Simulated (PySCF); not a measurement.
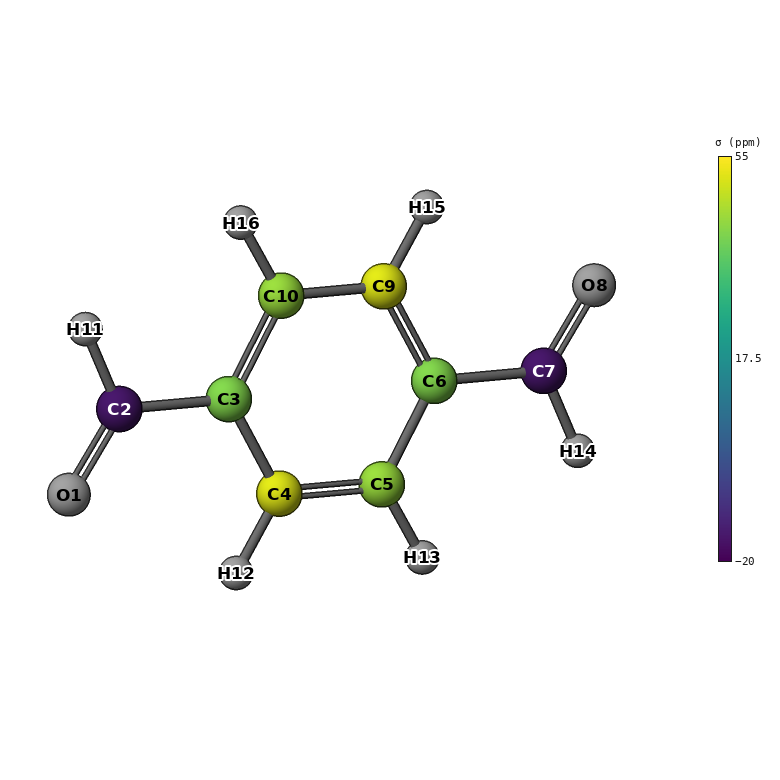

Atoms are coloured by their isotropic NMR shieldings (C only, the others grey). The geometry was computed by an optimisation with PBE0-D3(BJ)/def2-SVP. No frequency run is at hand to confirm it as a minimum. Method: GIAO PBE0/pcSseg-1 NMR shielding, non-relativistic, IEF-PCM acetone (PySCF 2.14.0).

Which C atom is the most shielded (lowest chemical shift)?

Answer. C4, C9 (51.0 ppm).

Which C atom is the least shielded (highest chemical shift)?

Answer. C2, C7 (−15.2 to −15.1 ppm).

How wide is the range of C shifts?

Answer. 66.2 ppm.

Give the isotropic NMR shieldings of the C atoms atom by atom.

| atom | σ (ppm) |
| --- | --- |
| C2 | −15.2 |
| C3 | 40.7 |
| C4 | 51.0 |
| C5 | 43.5 |
| C6 | 40.7 |
| C7 | −15.1 |
| C9 | 51.0 |
| C10 | 43.5 |

Cost: the PBE0/pcSseg-1 NMR shielding run behind this (16 atoms in its input) needed 72 s (wall time) on one thread (processor not recorded).
